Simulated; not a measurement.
# CH5CuN, charge +1: a pair, distance and angle

Aim: map the energy of CH5CuN, charge +1 over two coordinates, and find its wells, ridges and stiffness.

The runs use an electronic-structure code; RKS PBE0-D4/def2-SVPD.

### 1 Where the work starts

8 atoms, charge 1, spin multiplicity 1.

Atoms are counted from 1 here; the program's logs count them from 0.

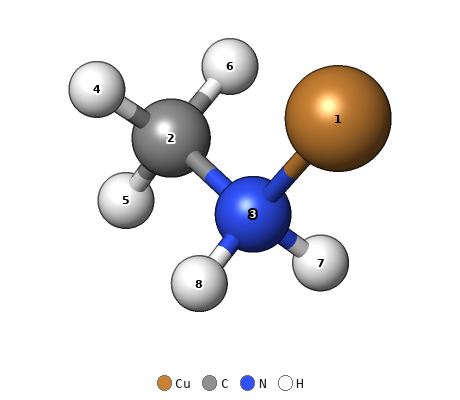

Start geometry, drawn with copper orange, carbon grey, nitrogen blue, hydrogen white; atoms are numbered from 1 in the order of the file.

Geometry (Å):

```
Cu    0.4294   -0.0462   -2.1915
C    -0.2182    0.5290    0.5627
N     0.1897   -0.5706   -0.3681
H     0.5536    1.3163    0.5566
H    -0.3366    0.1404    1.5912
H    -1.1751    0.9581    0.2223
H    -0.5095   -1.3281   -0.3376
H     1.0668   -0.9990   -0.0355
```

This geometry comes from a loose relaxation at PBE in a small basis, which is not shown.

### 2 Geometry optimisation

Input file input.yaml:

```yaml
crystal:
  periodic: [false, false, false]
  atoms:
    - { symbol: Cu, position_ang: [0.429359, -0.046201, -2.191547] }
    - { symbol: C, position_ang: [-0.218234, 0.528967, 0.562682] }
    - { symbol: "N", position_ang: [0.189684, -0.570562, -0.368062] }
    - { symbol: H, position_ang: [0.553561, 1.316323, 0.556597] }
    - { symbol: H, position_ang: [-0.336595, 0.140368, 1.59116] }
    - { symbol: H, position_ang: [-1.175119, 0.958078, 0.222295] }
    - { symbol: H, position_ang: [-0.509472, -1.328056, -0.337627] }
    - { symbol: H, position_ang: [1.066816, -0.999018, -0.035497] }
total_charge: 1
basis:
  gaussian: { orbitals: def2-SVPD }
hamiltonian:
  xc: pbe0
  dispersion: d4
output:
  forces: true
relax:
  f_tol: 0.003
  max_steps: 120
```

Started as:

```
$ dft run input.yaml --threads 1 --pin off --max-ram 2560MiB --backend cpu --events-out ev --progress --plain --runs-dir out
```

Output, cut to the lines that bear on the results:

```text
Warning: RAYON_NUM_THREADS=1 ignored (pool sized by the plan → 1); use --threads N
[...]
Functional definition: PBE0
[...]
1251 factors; integrals over basis functions are off by at most 3.0e-4 eV
[...]
mean field -47225.44134831 eV, -1735.5029589967 hartree, gradient 7.2e-5 eV, S^2 0.000000; 0 other end points of the search recorded, 0 dependent functions left out
[...]
reference -47225.44139289 eV, -1735.5029606348 hartree; 23, 23 occupied and 91, 91 virtual orbitals, 1251 factors
relax step   1: F+E_penalty+E_count = -47225.52677918 eV  Δ(F+E_penalty+E_count) = +0.000e0 eV  max|allowed force component| = 4.594e-1 eV/Å  Δτ_max = 0.0000 Å  (30 SCF iters, accepted)
[...]
relax step   4: F+E_penalty+E_count = -47225.54012695 eV  Δ(F+E_penalty+E_count) = -9.213e-5 eV  max|allowed force component| = 1.503e-2 eV/Å  Δτ_max = 0.0019 Å  (27 SCF iters, accepted)
[...]
relax step   5: F+E_penalty+E_count = -47225.54013626 eV  Δ(F+E_penalty+E_count) = -9.312e-6 eV  max|allowed force component| = 1.412e-3 eV/Å  Δτ_max = 0.0008 Å  (21 SCF iters, accepted)
1251 factors; integrals over basis functions are off by at most 2.9e-4 eV
mean field -47225.45469990 eV, -1735.5034496583 hartree, gradient 3.1e-5 eV, S^2 0.000000; 1 other end points of the search recorded, 0 dependent functions left out
[...]
reference -47225.45474449 eV, -1735.5034512969 hartree; 23, 23 occupied and 91, 91 virtual orbitals, 1251 factors
Total energy: -47225.54018085 eV, -1735.5065910255 hartree
Atom 0 at     0.430953    -0.034352    -2.207663 Å, force    -0.000083    -0.000249     0.001412 eV/Å
Atom 1 at    -0.215733     0.520315     0.559081 Å, force    -0.000054     0.000489    -0.000126 eV/Å
Atom 2 at     0.188245    -0.570001    -0.361935 Å, force    -0.000053    -0.000890     0.000733 eV/Å
Atom 3 at     0.548430     1.305219     0.553615 Å, force     0.000050     0.000024    -0.000146 eV/Å
Atom 4 at    -0.335016     0.144486     1.583710 Å, force     0.000030     0.000306     0.000143 eV/Å
Atom 5 at    -1.166301     0.948958     0.223322 Å, force    -0.000098    -0.000144    -0.000057 eV/Å
Atom 6 at    -0.504740    -1.319729    -0.324747 Å, force    -0.000245     0.000214    -0.001055 eV/Å
Atom 7 at     1.054163    -0.994996    -0.025382 Å, force     0.000453     0.000250    -0.000904 eV/Å
Dipole moment:     0.031464    -0.133195    -0.019425 e Å
```

Run time: 39 s. Hardware: 1 thread of Arm Neoverse V1, shared host; peak memory 0.26 GiB.

Step by step:

```csv
step,energy from step 1 (eV),largest force component (eV/Å)
1,0.0000,0.4594
2,-0.0111,0.2658
3,-0.0133,0.0550
4,-0.0133,0.0150
5,-0.0134,0.0014
```

Distances of close pairs at the start and the end, largest changes first:

```csv
bond,before (Å),after (Å),change (Å)
Cu1–N3,1.912,1.937,+0.025
C2–N3,1.497,1.483,-0.014
N3–H7,1.031,1.022,-0.010
N3–H8,1.031,1.022,-0.010
C2–H5,1.106,1.098,-0.008
C2–H4,1.103,1.095,-0.007
C2–H6,1.103,1.095,-0.007
```

### 3 Reference: CH5N by itself, as typed

Input file input.yaml:

```yaml
crystal:
  periodic: [false, false, false]
  atoms:
    - { symbol: C, position_ang: [-0.215733, 0.520315, 0.559081] }
    - { symbol: "N", position_ang: [0.188245, -0.570001, -0.361935] }
    - { symbol: H, position_ang: [0.54843, 1.305219, 0.553615] }
    - { symbol: H, position_ang: [-0.335016, 0.144486, 1.58371] }
    - { symbol: H, position_ang: [-1.166301, 0.948958, 0.223322] }
    - { symbol: H, position_ang: [-0.50474, -1.319729, -0.324747] }
    - { symbol: H, position_ang: [1.054163, -0.994996, -0.025382] }
basis:
  gaussian: { orbitals: def2-SVPD }
hamiltonian:
  xc: pbe0
  dispersion: d4
output:
  forces: true
```

Started as:

```
$ dft run input.yaml --threads 1 --pin off --max-ram 2560MiB --backend cpu --events-out ev --progress --plain --runs-dir out
```

Output, cut to the lines that bear on the results:

```text
Warning: RAYON_NUM_THREADS=1 ignored (pool sized by the plan → 1); use --threads N
[...]
[... 1 set-up line as earlier in the session ...]
[...]
664 factors; their error is unknown
[...]
mean field -2603.51382457 eV, -95.6773683279 hartree, gradient 3.3e-5 eV, S^2 0.000000; 0 other end points of the search recorded, 0 dependent functions left out
[...]
reference -2603.51384570 eV, -95.6773691046 hartree; 9, 9 occupied and 71, 71 virtual orbitals, 664 factors
Total energy: -2603.55980904 eV, -95.6790582260 hartree
Atom 0 at    -0.215733     0.520315     0.559081 Å, force     0.313676    -1.025248    -0.522036 eV/Å
Atom 1 at     0.188245    -0.570001    -0.361935 Å, force    -0.163272     0.318661     0.505924 eV/Å
Atom 2 at     0.548430     1.305219     0.553615 Å, force     0.012780     0.074447    -0.028049 eV/Å
Atom 3 at    -0.335016     0.144486     1.583710 Å, force    -0.106859     0.231077     0.306207 eV/Å
Atom 4 at    -1.166301     0.948958     0.223322 Å, force    -0.029681     0.065561    -0.036281 eV/Å
Atom 5 at    -0.504740    -1.319729    -0.324747 Å, force     0.114275     0.194393    -0.088481 eV/Å
Atom 6 at     1.054163    -0.994996    -0.025382 Å, force    -0.140919     0.141110    -0.137285 eV/Å
Dipole moment:    -0.029038    -0.110862     0.271541 e Å
```

Wall time 1.4 s (1 thread of Arm Neoverse V1, shared host); peak memory 0.11 GiB.

### 4 The part Cu+ alone, at the geometry typed

Input file input.yaml:

```yaml
crystal:
  periodic: [false, false, false]
  atoms:
    - { symbol: Cu, position_ang: [0.430953, -0.034352, -2.207663] }
total_charge: 1
basis:
  gaussian: { orbitals: def2-SVPD }
hamiltonian:
  xc: pbe0
```

Started as:

```
$ dft run input.yaml --threads 1 --pin off --max-ram 2560MiB --backend cpu --events-out ev --progress --plain --runs-dir out
```

Output:

```text
Warning: RAYON_NUM_THREADS=1 ignored (pool sized by the plan → 1); use --threads N
Engine: dft, aarch64-unknown-linux-gnu
[... 1 set-up line as earlier in the session ...]
  parameter a = 0.25
  parameter kappa = 0.804
  parameter beta = 0.06672455060314922
  exchange = (1 - a)*pbe_x(kappa = kappa, mu = beta*pi^2/3) + a*exact_x
  correlation = pbe_c(beta = beta)
257 factors; integrals over basis functions are off by at most 1.4e-4 eV
mean field evaluation 1: about -44597.7299 eV, gradient 1.1e2 eV
mean field evaluation 2: about -43786.0940 eV, gradient 2.5e2 eV
mean field evaluation 4: about -44618.6406 eV, gradient 2.0e1 eV
mean field evaluation 8: about -44619.0981 eV, gradient 2.0e-2 eV
mean field -44619.09814261 eV, -1639.7216128301 hartree, gradient 9.0e-5 eV, S^2 0.000000; 0 other end points of the search recorded, 0 dependent functions left out
reference -44619.09814594 eV, -1639.7216129524 hartree; 14, 14 occupied and 20, 20 virtual orbitals, 257 factors
Total energy: -44619.09814594 eV, -1639.7216129524 hartree
```

Wall time 0.45 s (1 thread of Arm Neoverse V1, shared host); peak memory 0.069 GiB.

### 5 The grid

The axes are (1) distance N3···Cu1: 9 values from 1.627 to 3.027 Å; (2) turn of Cu1 about N3: 9 values from −120 to 120 °.

Nothing else is relaxed (both partners rigid). Energies count from the ion and the molecule far apart, frozen as in the relaxed pair, each in its own basis (no counterpoise correction).

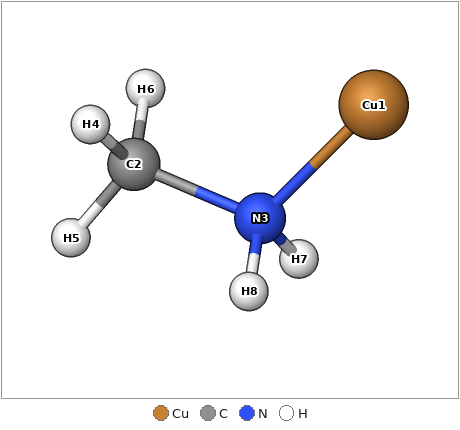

The geometry at distance N3···Cu1 = 1.828 Å, turn of Cu1 about N3 = 0°.

Of the runs on the grid, 2 are shown in the steps below; the others differ only in the two coordinates.

### 6 Grid point distance N3···Cu1 = 1.982 Å, turn of Cu1 about N3 = 0°

Input file input.yaml:

```yaml
crystal:
  periodic: [false, false, false]
  atoms:
    - { symbol: Cu, position_ang: [0.436573, -0.02195, -2.250399] }
    - { symbol: C, position_ang: [-0.215733, 0.520315, 0.559081] }
    - { symbol: "N", position_ang: [0.188245, -0.570001, -0.361935] }
    - { symbol: H, position_ang: [0.54843, 1.305219, 0.553615] }
    - { symbol: H, position_ang: [-0.335016, 0.144486, 1.58371] }
    - { symbol: H, position_ang: [-1.166301, 0.948958, 0.223322] }
    - { symbol: H, position_ang: [-0.50474, -1.319729, -0.324747] }
    - { symbol: H, position_ang: [1.054163, -0.994996, -0.025382] }
total_charge: 1
basis:
  gaussian: { orbitals: def2-SVPD }
hamiltonian:
  xc: pbe0
  dispersion: d4
output:
  forces: true
```

Started as:

```
$ dft run input.yaml --threads 1 --pin off --max-ram 2560MiB --backend cpu --events-out ev --progress --plain --runs-dir out
```

Output, cut to the lines that bear on the results:

```text
Warning: RAYON_NUM_THREADS=1 ignored (pool sized by the plan → 1); use --threads N
[...]
[... 1 set-up line as earlier in the session ...]
[...]
1154 factors; integrals over basis functions are off by at most 1.1e-3 eV
[...]
mean field -47225.44509857 eV, -1735.5030968160 hartree, gradient 2.0e-5 eV, S^2 0.000000; 0 other end points of the search recorded, 0 dependent functions left out
[...]
reference -47225.44514326 eV, -1735.5030984583 hartree; 23, 23 occupied and 91, 91 virtual orbitals, 1154 factors
Total energy: -47225.53030185 eV, -1735.5062279787 hartree
Atom 0 at     0.436573    -0.021950    -2.250399 Å, force    -0.053362    -0.114060     0.402458 eV/Å
Atom 1 at    -0.215733     0.520315     0.559081 Å, force     0.011639    -0.020300    -0.038403 eV/Å
Atom 2 at     0.188245    -0.570001    -0.361935 Å, force     0.039526     0.105211    -0.320408 eV/Å
Atom 3 at     0.548430     1.305219     0.553615 Å, force     0.000440     0.000785    -0.000188 eV/Å
Atom 4 at    -0.335016     0.144486     1.583710 Å, force    -0.000930     0.002362     0.002897 eV/Å
Atom 5 at    -1.166301     0.948958     0.223322 Å, force    -0.000716     0.000408    -0.000294 eV/Å
Atom 6 at    -0.504740    -1.319729    -0.324747 Å, force     0.007735     0.014093    -0.021882 eV/Å
Atom 7 at     1.054163    -0.994996    -0.025382 Å, force    -0.004332     0.011499    -0.024181 eV/Å
Dipole moment:     0.033427    -0.132986    -0.029876 e Å
```

Wall time 5.8 s (1 thread of Arm Neoverse V1, shared host); peak memory 0.23 GiB.

That is −2.87 eV from the zero.

### 7 Point distance N3···Cu1 = 1.828 Å, turn of Cu1 about N3 = 0°

input.yaml, as its differences from that of step 6:

```diff
@@ -3,3 +3,3 @@
   atoms:
-    - { symbol: Cu, position_ang: [0.436573, -0.02195, -2.250399] }
+    - { symbol: Cu, position_ang: [0.417278, -0.064533, -2.103667] }
     - { symbol: C, position_ang: [-0.215733, 0.520315, 0.559081] }
```

Started as:

```
$ dft run input.yaml --threads 1 --pin off --max-ram 2560MiB --backend cpu --events-out ev --progress --plain --runs-dir out
```

Output, cut to the lines that bear on the results:

```text
Warning: RAYON_NUM_THREADS=1 ignored (pool sized by the plan → 1); use --threads N
[...]
[... 1 set-up line as earlier in the session ...]
[...]
1154 factors; integrals over basis functions are off by at most 1.1e-3 eV
[...]
mean field -47225.37783141 eV, -1735.5006247937 hartree, gradient 4.8e-5 eV, S^2 0.000000; 0 other end points of the search recorded, 0 dependent functions left out
[...]
reference -47225.37787613 eV, -1735.5006264370 hartree; 23, 23 occupied and 91, 91 virtual orbitals, 1154 factors
Total energy: -47225.46411096 eV, -1735.5037955084 hartree
Atom 0 at     0.417278    -0.064533    -2.103667 Å, force     0.194594     0.416395    -1.464842 eV/Å
Atom 1 at    -0.215733     0.520315     0.559081 Å, force    -0.032533     0.057348     0.107387 eV/Å
Atom 2 at     0.188245    -0.570001    -0.361935 Å, force    -0.155021    -0.390510     1.231174 eV/Å
Atom 3 at     0.548430     1.305219     0.553615 Å, force    -0.001174    -0.001788     0.000958 eV/Å
Atom 4 at    -0.335016     0.144486     1.583710 Å, force     0.002130    -0.004941    -0.005141 eV/Å
Atom 5 at    -1.166301     0.948958     0.223322 Å, force     0.001240    -0.001415     0.001569 eV/Å
Atom 6 at    -0.504740    -1.319729    -0.324747 Å, force    -0.025090    -0.041778     0.060517 eV/Å
Atom 7 at     1.054163    -0.994996    -0.025382 Å, force     0.015854    -0.033310     0.068377 eV/Å
Dipole moment:     0.026965    -0.132299     0.003035 e Å
```

Wall time 5.9 s (1 thread of Arm Neoverse V1, shared host); peak memory 0.23 GiB.

That is −2.81 eV from the zero.

### 8 Energy over the grid

65 points were computed, and 16 have no value (skipped by design, atoms too close, or no result). Energies in eV, from the ion and the molecule far apart, frozen as in the relaxed pair, each in its own basis (no counterpoise correction):

```tsv
turn of Cu1 about N3 (°) ↓, distance N3···Cu1 (Å) →	1.627	1.703	1.828	1.982	2.158	2.352	2.563	2.788	3.027
120	–	–	–	–	–	–	–	–	1.83
90	–	–	–	–	–	–	–	2.75	−0.03
60	–	2.82	1.20	−0.10	−0.95	−1.38	−1.50	−1.43	−1.26
30	−1.34	−1.88	−2.35	−2.50	−2.40	−2.16	−1.85	−1.55	−1.27
0	−1.97	−2.44	−2.81	−2.87	−2.70	−2.41	−2.07	−1.73	−1.42
−30	−1.53	−2.01	−2.41	−2.51	−2.38	−2.13	−1.83	−1.52	−1.25
−60	−0.29	−0.85	−1.36	−1.58	−1.56	−1.42	−1.21	−1.00	−0.81
−90	1.55	0.73	−0.10	−0.59	−0.77	−0.76	−0.66	−0.52	−0.40
−120	3.03	1.87	0.64	−0.17	−0.58	−0.71	−0.70	−0.60	−0.48
```

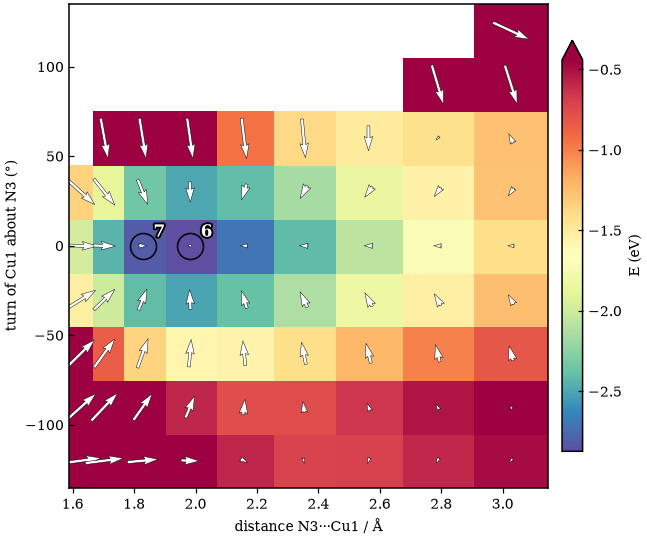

The map; numbers mark the steps of this session that print a point's run. In the figure: one coloured cell a grid point, arrows along the force (downhill), longer where it is stronger, one colour for all values above the top of the scale, blanks where no value was computed.

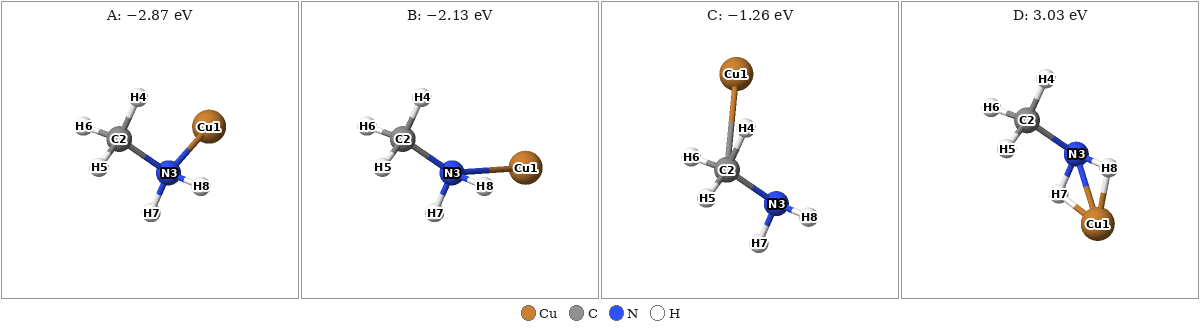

Structures on the grid, at one scale: A at distance N3···Cu1 = 1.982 Å, turn of Cu1 about N3 = 0°; B at distance N3···Cu1 = 2.352 Å, turn of Cu1 about N3 = −30°; C at distance N3···Cu1 = 3.027 Å, turn of Cu1 about N3 = 60°; D at distance N3···Cu1 = 1.627 Å, turn of Cu1 about N3 = −120°.

On the same grid, largest force on an atom (eV/Å):

| turn of Cu1 about N3 (°) ↓, distance N3···Cu1 (Å) → | 1.627 | 1.703 | 1.828 | 1.982 | 2.158 | 2.352 | 2.563 | 2.788 | 3.027 |
| --- | --- | --- | --- | --- | --- | --- | --- | --- | --- |
| 120 | – | – | – | – | – | – | – | – | 15.8 |
| 90 | – | – | – | – | – | – | – | 19.4 | 7.1 |
| 60 | – | 22.9 | 16.1 | 10.0 | 5.4 | 2.8 | 2.1 | 1.9 | 1.8 |
| 30 | 8.9 | 5.7 | 2.4 | 0.7 | 1.1 | 1.4 | 1.5 | 1.3 | 1.1 |
| 0 | 7.7 | 4.7 | 1.5 | 0.4 | 1.3 | 1.6 | 1.6 | 1.4 | 1.2 |
| −30 | 8.0 | 5.0 | 2.0 | 0.9 | 1.4 | 1.5 | 1.5 | 1.3 | 1.1 |
| −60 | 9.2 | 6.1 | 2.9 | 1.2 | 1.7 | 1.8 | 1.6 | 1.4 | 1.1 |
| −90 | 13.1 | 9.1 | 4.9 | 2.0 | 1.4 | 1.0 | 0.9 | 0.7 | 0.7 |
| −120 | 17.8 | 12.8 | 7.4 | 3.6 | 1.9 | 1.4 | 1.1 | 0.9 | 1.0 |

### 9 Outcome

```
                                            quantity                                                                                                                                                      value
                                        lowest point                                                                                           distance N3···Cu1 = 1.982 Å, turn of Cu1 about N3 = 0°, −2.87 eV
highest computed point (blank points may lie higher)                                                                        distance N3···Cu1 = 1.627 Å, turn of Cu1 about N3 = −120°, 5.90 eV above the lowest
                     largest force on an atom (eV/Å)  0.4 at distance N3···Cu1 = 1.982 Å, turn of Cu1 about N3 = 0° to 22.9 at distance N3···Cu1 = 1.703 Å, turn of Cu1 about N3 = 60°; 0.4 at the lowest point
                             time for the whole task                                                                                                                           9.1 min on 1 thread, shared host
```

**Reading.** The lowest computed point is at distance N3···Cu1 = 1.982 Å, turn of Cu1 about N3 = 0°, −2.87 eV from the ion and the molecule far apart, frozen as in the relaxed pair, each in its own basis (no counterpoise correction). The grid is coarse, so the lowest point of the scanned range may lie between grid points; coordinates that were held can hide deeper minima. The highest computed point, distance N3···Cu1 = 1.627 Å, turn of Cu1 about N3 = −120°, lies 5.90 eV above the lowest. Between some neighbouring points the energy changes steeply, from close contacts of the rigid frames or a change of state; the map doesn't tell which. No counterpoise correction was made, so wells between separate parts tend to come out somewhat too deep.
